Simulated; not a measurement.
## Run report: HfNH₄Cl₃O, nudged elastic band (part 1 of 2)

System: HfNH₄Cl₃O.
Method: RKS PBE0/def2-SVP.

It belongs to a series of runs on one base structure; here: band between the two ends. Figures and captions count atoms from 1; the log counts them from 0 in places.

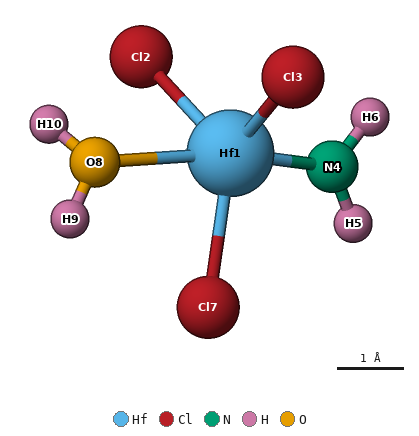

Figure 1. The starting structure (ball-and-stick view, seen at a tilt; atoms are numbered from 1 in the order of the input). Sticks mark near contacts.

Results in brief

```tsv
quantity	value
outcome	converged
highest image above the start	0.904 eV
highest image above the end	0.058 eV
hardware	4 threads of Arm Neoverse V2, 24 GiB of memory available, shared host
wall time	11 min (CPU time 42 min)
peak memory	0.41 GiB
```

Notes

Whether the highest image is a saddle point, and of what order, was not checked.

Input file
```yaml
crystal:
  periodic: [false, false, false]
  atoms:
    - { symbol: Hf, position_ang: [0.137078, 0.044615, 0.058579] }
    - { symbol: Cl, position_ang: [0.132608, 0.561983, 2.395387] }
    - { symbol: Cl, position_ang: [2.256844, 0.524418, -0.866939] }
    - { symbol: "N", position_ang: [-0.978239, 1.557196, -0.639285] }
    - { symbol: H, position_ang: [-1.862883, 1.466189, -1.133451] }
    - { symbol: H, position_ang: [-0.768818, 2.547921, -0.523996] }
    - { symbol: Cl, position_ang: [-1.236371, -1.62464, -0.973416] }
    - { symbol: O, position_ang: [0.97524, -1.974739, 1.003364] }
    - { symbol: H, position_ang: [0.557591, -2.812431, 0.764189] }
    - { symbol: H, position_ang: [1.12665, -1.973311, 1.958268] }
basis:
  gaussian: { orbitals: def2-SVP }
hamiltonian:
  xc: pbe0
neb:
  order_check: false
  images: 9
  f_tol: 0.05
  max_iterations: 60
  final_atoms:
    - { symbol: Hf, position_ang: [0.27566801, -0.47954283, -0.85720138] }
    - { symbol: Cl, position_ang: [-0.37831326, 0.24019415, 3.1867558] }
    - { symbol: Cl, position_ang: [2.24309117, 0.11503342, -2.02642768] }
    - { symbol: "N", position_ang: [-0.63512037, 1.16176827, -0.18328335] }
    - { symbol: H, position_ang: [-0.78664236, 1.32964522, 0.81422156] }
    - { symbol: H, position_ang: [-1.00143092, 1.94746127, -0.71747223] }
    - { symbol: Cl, position_ang: [-1.16399887, -1.6445632, -2.32752614] }
    - { symbol: O, position_ang: [0.65769192, -1.48754116, 0.76278494] }
    - { symbol: H, position_ang: [1.03796868, -2.29597957, 1.11778303] }
    - { symbol: H, position_ang: [0.090786, -0.56927457, 2.27306546] }
  initial_path:
    images:
      - { positions_ang: [[0.137078, 0.044615, 0.058579], [0.132608, 0.561983, 2.395387], [2.256844, 0.524418, -0.866939], [-0.978239, 1.557196, -0.639285], [-1.862883, 1.466189, -1.133451], [-0.768818, 2.547921, -0.523996], [-1.236371, -1.62464, -0.973416], [0.97524, -1.974739, 1.003364], [0.557591, -2.812431, 0.764189], [1.12665, -1.973311, 1.958268]] }
      - { positions_ang: [[0.10907731, 0.03597208, 0.04719774], [0.10736389, 0.44458037, 2.49061678], [2.27957989, 0.42777377, -0.86253177], [-0.99667047, 1.6052149, -0.65427975], [-1.90842091, 1.51913834, -1.10561536], [-0.72756892, 2.58344513, -0.57478903], [-1.22204614, -1.71229465, -0.94929456], [1.03252669, -1.95317888, 0.94823075], [0.58732409, -2.79108328, 0.73880549], [1.07853457, -1.84236679, 1.96435971]] }
      - { positions_ang: [[0.08107661, 0.02732916, 0.03581648], [0.08211979, 0.32717775, 2.58584655], [2.30231577, 0.33112954, -0.85812454], [-1.01510194, 1.6532338, -0.66927451], [-1.95395883, 1.57208769, -1.07777972], [-0.68631984, 2.61896925, -0.62558206], [-1.20772128, -1.79994929, -0.92517312], [1.08981338, -1.93161877, 0.89309751], [0.61705719, -2.76973556, 0.71342198], [1.03041914, -1.71142257, 1.97045142]] }
      - { positions_ang: [[0.05307592, 0.01868625, 0.02443522], [0.05687568, 0.20977512, 2.68107633], [2.32505166, 0.23448531, -0.8537173], [-1.03353341, 1.70125271, -0.68426926], [-1.99949674, 1.62503703, -1.04994408], [-0.64507075, 2.65449338, -0.6763751], [-1.19339641, -1.88760394, -0.90105168], [1.14710007, -1.91005865, 0.83796426], [0.64679028, -2.74838785, 0.68803847], [0.9823037, -1.58047836, 1.97654314]] }
      - { positions_ang: [[0.02507522, 0.01004333, 0.01305395], [0.03163158, 0.09237249, 2.7763061], [2.34778755, 0.13784108, -0.84931007], [-1.05196488, 1.74927161, -0.69926401], [-2.04503466, 1.67798637, -1.02210844], [-0.60382167, 2.6900175, -0.72716813], [-1.17907155, -1.97525858, -0.87693023], [1.20438677, -1.88849853, 0.78283102], [0.67652338, -2.72704013, 0.66265496], [0.93418827, -1.44953414, 1.98263485]] }
      - { positions_ang: [[-0.00292547, 0.00140041, 0.00167269], [0.00638747, -0.02503014, 2.87153588], [2.37052343, 0.04119685, -0.84490284], [-1.07039635, 1.79729051, -0.71425877], [-2.09057257, 1.73093572, -0.9942728], [-0.56257259, 2.72554163, -0.77796116], [-1.16474669, -2.06291323, -0.85280879], [1.26167346, -1.86693842, 0.72769777], [0.70625647, -2.70569241, 0.63727145], [0.88607284, -1.31858993, 1.98872656]] }
      - { positions_ang: [[0.05279322, -0.09478824, -0.17010212], [-0.07055267, 0.02801472, 2.93457986], [2.34503698, 0.05596417, -1.08120781], [-0.98334115, 1.67018606, -0.60806368], [-1.82978653, 1.65067762, -0.63257393], [-0.65034426, 2.56992556, -0.76586338], [-1.16459713, -1.97924322, -1.14775226], [1.14087715, -1.79105897, 0.7347152], [0.77259891, -2.62374984, 0.73337377], [0.72701547, -1.16872686, 2.04559434]] }
      - { positions_ang: [[0.10851192, -0.19097688, -0.34187694], [-0.14749282, 0.08105958, 2.99762384], [2.31955053, 0.07073148, -1.31751278], [-0.89628596, 1.54308162, -0.5018686], [-1.56900049, 1.57041952, -0.27087505], [-0.73811592, 2.41430949, -0.75376559], [-1.16444756, -1.89557322, -1.44269573], [1.02008084, -1.71517952, 0.74173264], [0.83894136, -2.54180728, 0.82947609], [0.5679581, -1.01886379, 2.10246212]] }
      - { positions_ang: [[0.16423061, -0.28716553, -0.51365175], [-0.22443297, 0.13410444, 3.06066783], [2.29406407, 0.08549879, -1.55381775], [-0.80923076, 1.41597717, -0.39567352], [-1.30821445, 1.49016142, 0.09082382], [-0.82588759, 2.25869341, -0.7416678], [-1.164298, -1.81190321, -1.7376392], [0.89928454, -1.63930006, 0.74875007], [0.9052838, -2.45986471, 0.9255784], [0.40890073, -0.86900071, 2.1593299]] }
      - { positions_ang: [[0.21994931, -0.38335418, -0.68542657], [-0.30137311, 0.18714929, 3.12371181], [2.26857762, 0.10026611, -1.79012271], [-0.72217557, 1.28887272, -0.28947843], [-1.0474284, 1.40990332, 0.45252269], [-0.91365925, 2.10307734, -0.72957002], [-1.16414843, -1.72823321, -2.03258267], [0.77848823, -1.56342061, 0.7557675], [0.97162624, -2.37792214, 1.02168072], [0.24984337, -0.71913764, 2.21619768]] }
      - { positions_ang: [[0.27566801, -0.47954283, -0.85720138], [-0.37831326, 0.24019415, 3.1867558], [2.24309117, 0.11503342, -2.02642768], [-0.63512037, 1.16176827, -0.18328335], [-0.78664236, 1.32964522, 0.81422156], [-1.00143092, 1.94746127, -0.71747223], [-1.16399887, -1.6445632, -2.32752614], [0.65769192, -1.48754116, 0.76278494], [1.03796868, -2.29597957, 1.11778303], [0.090786, -0.56927457, 2.27306546]] }
```

Launched with:
```bash
dft run input.yaml --threads 4 --pin off --max-ram 5120MiB --backend cpu --events-out ev --progress --plain --runs-dir out
```

Log
```
Engine: dft, aarch64-unknown-linux-gnu
Functional definition: PBE0
  parameter a = 0.25
  parameter kappa = 0.804
  parameter beta = 0.06672455060314922
  exchange = (1 - a)*pbe_x(kappa = kappa, mu = beta*pi^2/3) + a*exact_x
  correlation = pbe_c(beta = beta)
1380 factors; integrals over basis functions are off by at most 4.1e-4 eV
mean field evaluation 1: about -42445.0874 eV, gradient 6.9e1 eV
mean field evaluation 2: about -42417.0121 eV, gradient 1.2e2 eV
mean field evaluation 4: about -42454.2363 eV, gradient 8.1e0 eV
mean field evaluation 8: about -42454.4192 eV, gradient 3.9e-1 eV
mean field evaluation 16: about -42454.4196 eV, gradient 4.0e-5 eV
mean field -42454.41956078 eV, -1560.1711422195 hartree, gradient 4.2e-5 eV, S^2 0.000000; 0 other end points of the search recorded, 0 dependent functions left out
the calculation of the forces begins
reference -42454.41962389 eV, -1560.1711445387 hartree; 41, 41 occupied and 93, 93 virtual orbitals, 1380 factors
1383 factors; integrals over basis functions are off by at most 9.1e-4 eV
mean field evaluation 32: about -42453.5731 eV, gradient 3.4e-4 eV
mean field -42453.57306089 eV, -1560.1400339223 hartree, gradient 1.8e-5 eV, S^2 0.000000; 0 other end points of the search recorded, 0 dependent functions left out
[... from here on the field's lines of each further geometry are left out, up to the last ...]
NEB iter   1: max|band force component| = 3.729e1 eV/Å  barrier→ = 7.7240 eV  barrier← = 6.8775 eV  Δτ_max = 0.2000 Å  (326 SCF iters)
NEB iter   2: max|band force component| = 2.766e0 eV/Å  barrier→ = 1.8153 eV  barrier← = 0.9688 eV  Δτ_max = 0.2000 Å  (320 SCF iters)
NEB iter   3: max|band force component| = 1.353e0 eV/Å  barrier→ = 1.3857 eV  barrier← = 0.5392 eV  Δτ_max = 0.1983 Å  (313 SCF iters)
NEB iter   4: max|band force component| = 1.288e0 eV/Å  barrier→ = 1.2992 eV  barrier← = 0.4527 eV  Δτ_max = 0.1970 Å  (298 SCF iters)
NEB iter   5: max|band force component| = 1.203e0 eV/Å  barrier→ = 1.2317 eV  barrier← = 0.3852 eV  Δτ_max = 0.1976 Å  (298 SCF iters)
NEB iter   6: max|band force component| = 7.963e-1 eV/Å  barrier→ = 1.1646 eV  barrier← = 0.3181 eV  Δτ_max = 0.1977 Å  (285 SCF iters)
NEB iter   7: max|band force component| = 6.301e-1 eV/Å  barrier→ = 1.1071 eV  barrier← = 0.2606 eV  Δτ_max = 0.1981 Å  (284 SCF iters)
NEB iter   8: max|band force component| = 6.607e-1 eV/Å  barrier→ = 1.0860 eV  barrier← = 0.2395 eV  Δτ_max = 0.0997 Å  (283 SCF iters)
NEB iter   9: max|band force component| = 7.513e-1 eV/Å  barrier→ = 1.0798 eV  barrier← = 0.2333 eV  Δτ_max = 0.0501 Å  (285 SCF iters)
NEB iter  10: max|band force component| = 5.383e-1 eV/Å  barrier→ = 1.0595 eV  barrier← = 0.2130 eV  Δτ_max = 0.0503 Å  (284 SCF iters)
NEB iter  11: max|band force component| = 4.458e-1 eV/Å  barrier→ = 1.0471 eV  barrier← = 0.2006 eV  CI = image 8  Δτ_max = 0.1010 Å  (284 SCF iters)
NEB iter  12: max|band force component| = 6.244e-1 eV/Å  barrier→ = 1.0487 eV  barrier← = 0.2022 eV  CI = image 8  Δτ_max = 0.0500 Å  (285 SCF iters)
NEB iter  13: max|band force component| = 3.467e-1 eV/Å  barrier→ = 1.0448 eV  barrier← = 0.1983 eV  CI = image 8  Δτ_max = 0.1000 Å  (284 SCF iters)
NEB iter  14: max|band force component| = 3.282e-1 eV/Å  barrier→ = 1.0294 eV  barrier← = 0.1829 eV  CI = image 8  Δτ_max = 0.1991 Å  (287 SCF iters)
NEB iter  15: max|band force component| = 5.583e-1 eV/Å  barrier→ = 0.9885 eV  barrier← = 0.1420 eV  CI = image 8  Δτ_max = 0.1000 Å  (279 SCF iters)
NEB iter  16: max|band force component| = 2.737e-1 eV/Å  barrier→ = 0.9685 eV  barrier← = 0.1220 eV  CI = image 8  Δτ_max = 0.1990 Å  (288 SCF iters)
NEB iter  17: max|band force component| = 2.480e-1 eV/Å  barrier→ = 0.9341 eV  barrier← = 0.0876 eV  CI = image 8  Δτ_max = 0.1987 Å  (280 SCF iters)
NEB iter  18: max|band force component| = 3.310e-1 eV/Å  barrier→ = 0.9128 eV  barrier← = 0.0663 eV  CI = image 8  Δτ_max = 0.1007 Å  (282 SCF iters)
NEB iter  19: max|band force component| = 3.346e-1 eV/Å  barrier→ = 0.9085 eV  barrier← = 0.0620 eV  CI = image 8  Δτ_max = 0.0504 Å  (290 SCF iters)
NEB iter  20: max|band force component| = 1.831e-1 eV/Å  barrier→ = 0.9067 eV  barrier← = 0.0602 eV  CI = image 8  Δτ_max = 0.0502 Å  (293 SCF iters)
NEB iter  21: max|band force component| = 1.960e-1 eV/Å  barrier→ = 0.9057 eV  barrier← = 0.0592 eV  CI = image 8  Δτ_max = 0.0253 Å  (281 SCF iters)
NEB iter  22: max|band force component| = 1.199e-1 eV/Å  barrier→ = 0.9051 eV  barrier← = 0.0586 eV  CI = image 8  Δτ_max = 0.0501 Å  (288 SCF iters)
NEB iter  23: max|band force component| = 1.038e-1 eV/Å  barrier→ = 0.9047 eV  barrier← = 0.0582 eV  CI = image 8  Δτ_max = 0.0502 Å  (279 SCF iters)
NEB iter  24: max|band force component| = 9.083e-2 eV/Å  barrier→ = 0.9046 eV  barrier← = 0.0581 eV  CI = image 8  Δτ_max = 0.0500 Å  (267 SCF iters)
NEB iter  25: max|band force component| = 6.711e-2 eV/Å  barrier→ = 0.9045 eV  barrier← = 0.0580 eV  CI = image 8  Δτ_max = 0.1006 Å  (277 SCF iters)
NEB iter  26: max|band force component| = 7.771e-2 eV/Å  barrier→ = 0.9044 eV  barrier← = 0.0579 eV  CI = image 8  Δτ_max = 0.0500 Å  (269 SCF iters)
NEB iter  27: max|band force component| = 9.333e-2 eV/Å  barrier→ = 0.9044 eV  barrier← = 0.0579 eV  CI = image 8  Δτ_max = 0.0250 Å  (261 SCF iters)
the calculation of the forces begins
reference -42453.56152627 eV, -1560.1396100328 hartree; 41, 41 occupied and 93, 93 virtual orbitals, 1383 factors
1383 factors; integrals over basis functions are off by at most 1.0e-3 eV
mean field evaluation 2048: about -42453.4661 eV, gradient 2.1e-1 eV
mean field -42453.51521571 eV, -1560.1379081513 hartree, gradient 1.4e-5 eV, S^2 0.000000; 1 other end points of the search recorded, 0 dependent functions left out
the calculation of the forces begins
reference -42453.51527719 eV, -1560.1379104107 hartree; 41, 41 occupied and 93, 93 virtual orbitals, 1383 factors
NEB iter  28: max|band force component| = 4.517e-2 eV/Å  barrier→ = 0.9043 eV  barrier← = 0.0578 eV  CI = image 8  Δτ_max = 0.0000 Å  (521 SCF iters)
```
